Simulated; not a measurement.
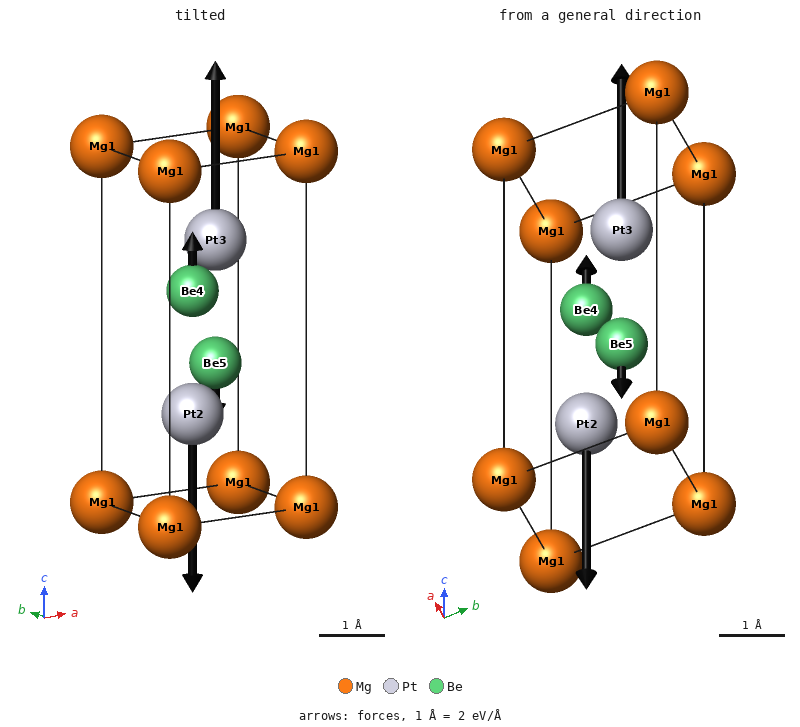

An orthographic spheres-only view of the structure, slightly off an axis and from a general direction. One simulation cell is outlined, and atoms on its boundary appear in each equivalent place. The arrows are the computed forces on the atoms.

System: MgBe$_{2}$Pt$_{2}$. All computed values are from DFT, PAW plane waves, r2SCAN. Settings: a kinetic-energy cutoff of 500 eV, k-point mesh 12×12×6, Fermi-Dirac smearing of 0.022 eV, no spin polarisation.

Could this be the end point of a relaxation?

Answer. No. The atoms still feel forces of up to about 4.7 eV/Å, far above a usual threshold of 0.01 to 0.03 eV/Å.

Which atom has the biggest force on it?

Answer. Pt2 and Pt3, about 4.7 eV/Å.

Origin: a generated cell, made by putting these elements into a known structure type (the compound may or may not exist in this form); unrelaxed. It was the input of a calculation with the program.

Cost: the run behind this (5 atoms in its input) took 73 s (wall time) on one thread (processor not recorded). The program was a development build.
